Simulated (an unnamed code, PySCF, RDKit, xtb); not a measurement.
# Solving [AlBSiNH6]+, step by step, part 3 of 3

Only the formula [AlBSiNH6]+ is given (charge +1). Aim: find the structure of lowest free energy at 200 K, then its properties.

xtb, the unnamed code and PySCF; isolated molecules.

## Step 14: Density, orbitals and dipole (PBE0/def2-TZVPD)

Input file input.yaml:

```yaml
crystal:
  periodic: [false, false, false]
  atoms:
    - {symbol: Al, position_ang: [-0.501436, 1.018846, 0.596707]}
    - {symbol: B, position_ang: [-2.634867, 0.326831, 0.473895]}
    - {symbol: "N", position_ang: [-1.568842, -0.325602, 1.080282]}
    - {symbol: Si, position_ang: [1.378086, 2.550779, 0.201140]}
    - {symbol: H, position_ang: [-2.211773, 1.437098, -0.032979]}
    - {symbol: H, position_ang: [-3.795782, 0.096268, 0.327326]}
    - {symbol: H, position_ang: [-1.624430, -1.222228, 1.556782]}
    - {symbol: H, position_ang: [1.471995, 2.648173, -1.276495]}
    - {symbol: H, position_ang: [2.547745, 1.895999, 0.836190]}
    - {symbol: H, position_ang: [0.968259, 3.817268, 0.856682]}
basis:
  gaussian: {orbitals: def2-TZVPD}
total_charge: 1
hamiltonian: {xc: pbe0}
output: {forces: true, orbitals: {seedname: orbitals}}
```

The run is started by

```sh
dft run input.yaml --threads 2 --pin off --max-ram 4350MiB --events-out events.jsonl --progress --plain --runs-dir runs
```

Log (excerpt; [...] marks lines left out):

```text
Warning: RAYON_NUM_THREADS=2 ignored (pool sized by the plan → 2); use --threads N
Functional definition: PBE0
  name "PBE0"
[...]
1240 factors; their error is unknown
[...]
mean field -16724.77158838 eV, -614.6240194155 hartree, gradient 1.0e-5 eV, S^2 0.000000; 0 other end points of the search recorded, 0 dependent functions left out
[...]
reference -16724.77162953 eV, -614.6240209280 hartree; 22, 22 occupied and 192, 192 virtual orbitals, 1240 factors
[...]
Atom 5 at    -3.795782     0.096268     0.327326 Å, force     0.242408     0.062464     0.022805 eV/Å
Atom 6 at    -1.624430    -1.222228     1.556782 Å, force     0.058112     0.310083    -0.155690 eV/Å
Atom 7 at     1.471995     2.648173    -1.276495 Å, force    -0.013260    -0.012660     0.077219 eV/Å
Atom 8 at     2.547745     1.895999     0.836190 Å, force    -0.065819     0.029239    -0.031589 eV/Å
Atom 9 at     0.968259     3.817268     0.856682 Å, force     0.012210    -0.072000    -0.031002 eV/Å
Dipole moment:    -0.117360    -0.184297     0.073131 e Å
```

It took 3.6 s on 2 threads of Intel Xeon 6975P-C (Granite Rapids), shared host.

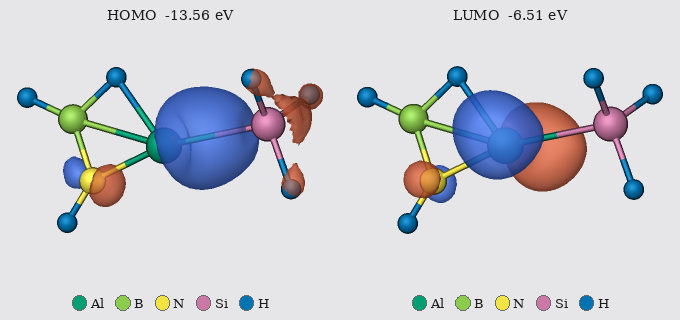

Frontier orbitals of this run, surfaces at ±0.2 Å^-3/2.

## Step 15: Frequencies after a tight-binding relaxation (GFN2-xTB)

Input file start.xyz:

```xyz
10
c240a
Al    -0.501436     1.018846     0.596707
B     -2.634867     0.326831     0.473895
N     -1.568842    -0.325602     1.080282
Si     1.378086     2.550779     0.201140
H     -2.211773     1.437098    -0.032979
H     -3.795782     0.096268     0.327326
H     -1.624430    -1.222228     1.556782
H      1.471995     2.648173    -1.276495
H      2.547745     1.895999     0.836190
H      0.968259     3.817268     0.856682
```

The run is started by

```sh
xtb start.xyz --gfn 2 --ohess tight --chrg 1
```

Log (excerpt; [...] marks lines left out):

```text
[...]
         ::                     SUMMARY                     ::
         :::::::::::::::::::::::::::::::::::::::::::::::::::::
         :: total energy              -9.624156320039 Eh    ::
         :: gradient norm              0.000041141518 Eh/a0 ::
         :: HOMO-LUMO gap              2.902854299835 eV    ::
         ::.................................................::
         :: SCC energy                -9.724976738400 Eh    ::
         :: -> isotropic ES            0.131337045529 Eh    ::
         :: -> anisotropic ES         -0.010618557805 Eh    ::
         :: -> anisotropic XC         -0.015157223833 Eh    ::
         :: -> dispersion             -0.004285504468 Eh    ::
         :: repulsion energy           0.100820418361 Eh    ::
         :: add. restraining           0.000000000000 Eh    ::
         :: total charge               1.000000000000 e     ::
         :::::::::::::::::::::::::::::::::::::::::::::::::::::
[...]
          | TOTAL ENERGY               -9.624156320025 Eh   |
          | TOTAL ENTHALPY             -9.558105925710 Eh   |
          | TOTAL FREE ENERGY          -9.596579466715 Eh   |
          | GRADIENT NORM               0.000041159712 Eh/α |
[...]
```

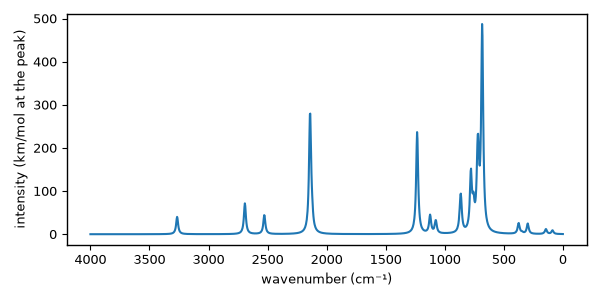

Harmonic infrared spectrum, unscaled, lines broadened by 10 cm⁻¹.

## Step 16: Electronic excitations (TD-B3LYP/def2-SVPD)

An in-house driver calls PySCF's response routines at TD-B3LYP/def2-SVPD; it has no typed input.

Log:

```text
coarse grid: 9120 points
cycle   1  E = -614.6068984164  dE =  3.420e-01  |g| = 4.547e-01  |ddm| = 5.333e+00
cycle   2  E = -614.5084865381  dE =  9.841e-02  |g| = 7.801e-01  |ddm| = 1.899e+00
cycle   3  E = -614.6609673231  dE = -1.525e-01  |g| = 8.898e-02  |ddm| = 9.410e-01
cycle   4  E = -614.6630708174  dE = -2.103e-03  |g| = 2.697e-02  |ddm| = 2.497e-01
cycle   5  E = -614.6633323647  dE = -2.615e-04  |g| = 4.952e-03  |ddm| = 6.113e-02
cycle   6  E = -614.6633401710  dE = -7.806e-06  |g| = 1.172e-03  |ddm| = 1.365e-02
final grid: 78248 points
cycle   7  E = -614.7448286680  dE = -1.368e-05  |g| = 2.853e-03  |ddm| = 4.414e-02
cycle   8  E = -614.7448256604  dE =  3.008e-06  |g| = 4.679e-03  |ddm| = 7.271e-03
cycle   9  E = -614.7448304959  dE = -4.836e-06  |g| = 4.969e-04  |ddm| = 4.860e-03
cycle  10  E = -614.7448305705  dE = -7.456e-08  |g| = 7.394e-05  |ddm| = 8.949e-04
cycle  11  E = -614.7448305721  dE = -1.601e-09  |g| = 1.978e-05  |ddm| = 1.847e-04
cycle  12  E = -614.7448305722  dE = -1.432e-10  |g| = 5.216e-06  |ddm| = 5.306e-05
converged SCF energy = -614.7448305722

Static polarisability (au): isotropic 73.327, principal 55.391 63.439 101.151

Singlet excitations
state   eV       nm        f      main configurations
  1   5.9705    207.7   0.05178   H->L 0.93
  2   6.5226    190.1   0.00075   H-1->L 0.94
  3   6.5653    188.8   0.02525   H->L+2 0.52, H-2->L 0.25, H-1->L+1 0.09
  4   6.6970    185.1   0.09570   H->L+1 0.34, H-2->L 0.28, H->L+2 0.27
  5   6.8560    180.8   0.00011   H->L+3 0.78, H-2->L+1 0.18
  6   6.8649    180.6   0.17585   H-2->L 0.29, H->L+1 0.26, H-3->L 0.18
  7   6.8948    179.8   0.00302   H-4->L 0.93
  8   6.9844    177.5   0.02390   H-2->L+1 0.77, H->L+3 0.17

Triplet excitations (Tamm-Dancoff, eV): 4.8395 5.2852 5.4888
```

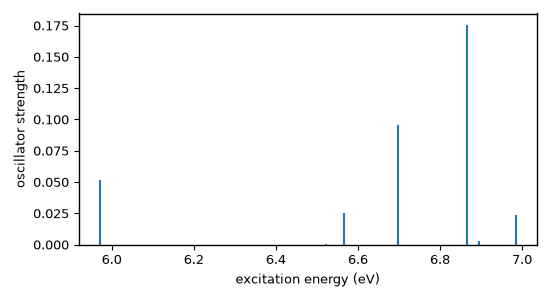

Vertical excitations as sticks.

The roots found:

```tsv
excited state	energy (eV)	strength
1	5.971	0.0518
2	6.523	0.0008
3	6.565	0.0253
4	6.697	0.0957
5	6.856	0.0001
6	6.865	0.1759
7	6.895	0.0030
8	6.984	0.0239
```

## Step 17: NMR shieldings (GIAO PBE0/pcSseg-1)

An in-house driver calls PySCF's response routines at GIAO PBE0/pcSseg-1; it has no typed input.

Log:

```text
coarse grid: 9120 points
cycle   1  E = -614.4790650184  dE =  3.657e-01  |g| = 4.136e-01  |ddm| = 2.753e+00
cycle   2  E = -614.4303105753  dE =  4.875e-02  |g| = 6.310e-01  |ddm| = 8.794e-01
cycle   3  E = -614.5240796308  dE = -9.377e-02  |g| = 8.083e-02  |ddm| = 4.582e-01
cycle   4  E = -614.5256714592  dE = -1.592e-03  |g| = 2.083e-02  |ddm| = 9.589e-02
cycle   5  E = -614.5257930739  dE = -1.216e-04  |g| = 4.139e-03  |ddm| = 2.466e-02
cycle   6  E = -614.5257982006  dE = -5.127e-06  |g| = 1.032e-03  |ddm| = 4.937e-03
final grid: 78248 points
cycle   7  E = -614.5444461501  dE = -1.375e-05  |g| = 5.008e-03  |ddm| = 1.295e-02
cycle   8  E = -614.5444401332  dE =  6.017e-06  |g| = 7.279e-03  |ddm| = 7.428e-03
cycle   9  E = -614.5444516678  dE = -1.153e-05  |g| = 9.498e-04  |ddm| = 4.540e-03
cycle  10  E = -614.5444518973  dE = -2.295e-07  |g| = 1.192e-04  |ddm| = 7.844e-04
cycle  11  E = -614.5444519012  dE = -3.881e-09  |g| = 2.460e-05  |ddm| = 1.351e-04
cycle  12  E = -614.5444519014  dE = -1.542e-10  |g| = 5.039e-06  |ddm| = 3.564e-05
converged SCF energy = -614.5444519014

GIAO shielding tensors (ppm)
atom      isotropic    diamagn.    paramagn.     s11        s22        s33       span
  0 Al     454.788     798.004    -343.216    217.305    497.326    649.732    432.427
  1 B       66.897     197.935    -131.037     -3.225     82.609    121.307    124.532
  2 N       73.005     323.064    -250.059    -41.371     -5.479    265.865    307.236
  3 Si     464.230     878.976    -414.746    452.376    466.479    473.834     21.458
  4 H       25.272      29.147      -3.875     22.180     24.830     28.807      6.626
  5 H       24.949      26.791      -1.842     23.932     23.962     26.953      3.020
  6 H       23.405      29.770      -6.365     20.906     21.925     27.382      6.476
  7 H       26.964      27.855      -0.891     23.612     24.619     32.660      9.048
  8 H       26.930      27.927      -0.997     23.470     24.660     32.660      9.189
  9 H       26.963      26.586       0.377     23.611     24.620     32.660      9.049
```

Isotropic shieldings (absolute, not shifts):

```tsv
atoms	shielding (ppm)
Al1	454.8
B2	66.9
N3	73.0
Si4	464.2
H5	25.27
H6	24.95
H7	23.40
H8	26.96
H9	26.93
H10	26.96
```

## Step 18: One electron fewer at the same geometry (PBE0/def2-TZVPD)

input.yaml, as its differences from that of step 14:

```diff
@@ -5,3 +5,3 @@
     - {symbol: B, position_ang: [-2.634867, 0.326831, 0.473895]}
-    - {symbol: "N", position_ang: [-1.568842, -0.325602, 1.080282]}
+    - {symbol: N, position_ang: [-1.568842, -0.325602, 1.080282]}
     - {symbol: Si, position_ang: [1.378086, 2.550779, 0.201140]}
@@ -14,5 +14,9 @@
 basis:
-  gaussian: {orbitals: def2-TZVPD}
-total_charge: 1
-hamiltonian: {xc: pbe0}
-output: {forces: true, orbitals: {seedname: orbitals}}
+  gaussian:
+    orbitals: def2-TZVPD
+total_charge: 2
+magnetization:
+  spin_polarized: true
+  initial_magnetization: 1
+hamiltonian:
+  xc: pbe0
```

The run is started by

```sh
dft run input.yaml --threads 2 --pin off --max-ram 4350MiB --events-out events.jsonl --progress --plain --runs-dir runs
```

Log (excerpt; [...] marks lines left out):

```text
Warning: RAYON_NUM_THREADS=2 ignored (pool sized by the plan → 2); use --threads N
Functional definition: PBE0
  name "PBE0"
[...]
1240 factors; their error is unknown
[...]
mean field -16709.15698854 eV, -614.0501934554 hartree, gradient 2.0e-5 eV, S^2 0.755310; 7 other end points of the search recorded, 0 dependent functions left out
reference -16709.15702616 eV, -614.0501948380 hartree; 22, 21 occupied and 192, 193 virtual orbitals, 1240 factors
Total energy: -16709.15702616 eV, -614.0501948380 hartree
```

Run time: 10 s. Hardware: 2 threads of Intel Xeon 6975P-C (Granite Rapids), shared host; peak memory 0.67 GiB.

Difference from the parent: 15.61 eV.

## Step 19: One electron more at the same geometry (PBE0/def2-TZVPD)

Input file input.yaml:

```yaml
crystal:
  periodic: [false, false, false]
  atoms:
    - symbol: Al
      position_ang: [-0.501436, 1.018846, 0.596707]
    - symbol: B
      position_ang: [-2.634867, 0.326831, 0.473895]
    - symbol: "N"
      position_ang: [-1.568842, -0.325602, 1.080282]
    - symbol: Si
      position_ang: [1.378086, 2.550779, 0.201140]
    - symbol: H
      position_ang: [-2.211773, 1.437098, -0.032979]
    - symbol: H
      position_ang: [-3.795782, 0.096268, 0.327326]
    - symbol: H
      position_ang: [-1.624430, -1.222228, 1.556782]
    - symbol: H
      position_ang: [1.471995, 2.648173, -1.276495]
    - symbol: H
      position_ang: [2.547745, 1.895999, 0.836190]
    - symbol: H
      position_ang: [0.968259, 3.817268, 0.856682]
basis:
  gaussian: {orbitals: def2-TZVPD}
magnetization: {spin_polarized: true, initial_magnetization: 1}
hamiltonian: {xc: {name: PBE0}}
scf: {lower_state_search: off}
```

The run is started by

```sh
dft run input.yaml --threads 2 --pin off --max-ram 4350MiB --events-out events.jsonl --progress --plain --runs-dir runs
```

Log (excerpt; [...] marks lines left out):

```text
Warning: RAYON_NUM_THREADS=2 ignored (pool sized by the plan → 2); use --threads N
Functional definition: PBE0
  name "PBE0"
[...]
1240 factors; their error is unknown
[...]
mean field -16729.68405158 eV, -614.8045491084 hartree, gradient 9.7e-6 eV, S^2 0.762423; 0 other end points of the search recorded, 0 dependent functions left out
reference -16729.68409731 eV, -614.8045507891 hartree; 23, 22 occupied and 191, 192 virtual orbitals, 1240 factors
Total energy: -16729.68409731 eV, -614.8045507891 hartree
Checks for a lower state left out: stability, starts, cluster_reference, orbital_swaps, neighbouring_geometries, increment
```

Run time: 3.6 s. Hardware: 2 threads of Intel Xeon 6975P-C (Granite Rapids), shared host; peak memory 0.61 GiB.

Parent less the species with the added electron: 4.91 eV.

## Step 20: The triplet at the same geometry (PBE0/def2-TZVPD)

Input file input.yaml:

```yaml
crystal:
  periodic: [false, false, false]
  atoms:
    - {symbol: Al, position_ang: [-0.501436, 1.018846, 0.596707]}
    - {symbol: B, position_ang: [-2.634867, 0.326831, 0.473895]}
    - {symbol: "N", position_ang: [-1.568842, -0.325602, 1.080282]}
    - {symbol: Si, position_ang: [1.378086, 2.550779, 0.201140]}
    - {symbol: H, position_ang: [-2.211773, 1.437098, -0.032979]}
    - {symbol: H, position_ang: [-3.795782, 0.096268, 0.327326]}
    - {symbol: H, position_ang: [-1.624430, -1.222228, 1.556782]}
    - {symbol: H, position_ang: [1.471995, 2.648173, -1.276495]}
    - {symbol: H, position_ang: [2.547745, 1.895999, 0.836190]}
    - {symbol: H, position_ang: [0.968259, 3.817268, 0.856682]}
basis:
  gaussian: {orbitals: def2-TZVPD}
total_charge: 1
magnetization: {spin_polarized: true, initial_magnetization: 2}
hamiltonian: {xc: {name: PBE0}}
```

The run is started by

```sh
dft run input.yaml --threads 2 --pin off --max-ram 4350MiB --events-out events.jsonl --progress --plain --runs-dir runs
```

Log (excerpt; [...] marks lines left out):

```text
Warning: RAYON_NUM_THREADS=2 ignored (pool sized by the plan → 2); use --threads N
Functional definition: PBE0
  name "PBE0"
[...]
1240 factors; their error is unknown
[...]
mean field -16720.06081138 eV, -614.4509015538 hartree, gradient 2.3e-5 eV, S^2 2.004646; 4 other end points of the search recorded, 0 dependent functions left out
reference -16720.06085524 eV, -614.4509031659 hartree; 23, 21 occupied and 191, 193 virtual orbitals, 1240 factors
Total energy: -16720.06085524 eV, -614.4509031659 hartree
```

Run time: 7.2 s. Hardware: 2 threads of Intel Xeon 6975P-C (Granite Rapids), shared host; peak memory 0.67 GiB.

It lies 4.71 eV above the singlet.

## Step 21: Summary of results

What follows sums up all 3 parts.

| quantity | value |
| --- | --- |
| lowest structure found | [SiH3][Al]12[H][BH]1[NH]2 ‡, singlet, Cs |
| next finalist | B=[N+]([AlH2])[SiH3], singlet, 3.7 kcal/mol higher in G |
| share at equilibrium, among the finalists | 100.0 % |
| funnel | 109 starts, 81 minima at GFN2-xTB, 19 screening runs, 3 rescued, 6 relaxed, 3 ranked |
| harmonic wavenumbers, lowest and highest (B3LYP-D3(BJ)/def2-SVP) | 29 and 3608 cm⁻¹ |
| rotational constants, same geometry | 0.7245, 0.05733, 0.05419 cm⁻¹ |
| HOMO energy (PBE0/def2-TZVPD) | -13.56 eV |
| LUMO energy (PBE0/def2-TZVPD) | -6.51 eV |
| HOMO–LUMO gap (PBE0/def2-TZVPD) | 7.06 eV |
| lowest excitation (TD-B3LYP/def2-SVPD) | 5.97 eV (f = 0.052) |
| lowest triplet excitation, same level, Tamm-Dancoff | 4.84 eV |
| vertical ionisation energy | 15.61 eV |
| vertical recombination energy (electron added) | 4.91 eV |
| vertical triplet less singlet | +4.71 eV |

What this shows: The lowest structure found is `[SiH3][Al]12[H][BH]1[NH]2` ‡. The margin of 3.7 kcal/mol over the next finalist is beyond the usual error of the last level; it says nothing of structures that weren't ranked. B3LYP-D3(BJ)/def2-SVP and MP2/def2-SVP already put its bonding pattern lowest among the structures in one piece; HF/def2-SVP favours the singlet B=[N+]([AlH2])[SiH3]. Lowest found is not proven lowest: the search is finite, and each finalist counts with one conformer. Patterns outside the rules of the enumeration were met only by chance.

‡ marks the bonded skeleton alone, with all bonds drawn single: no Lewis structure was assigned that passes a check against the bond lengths.
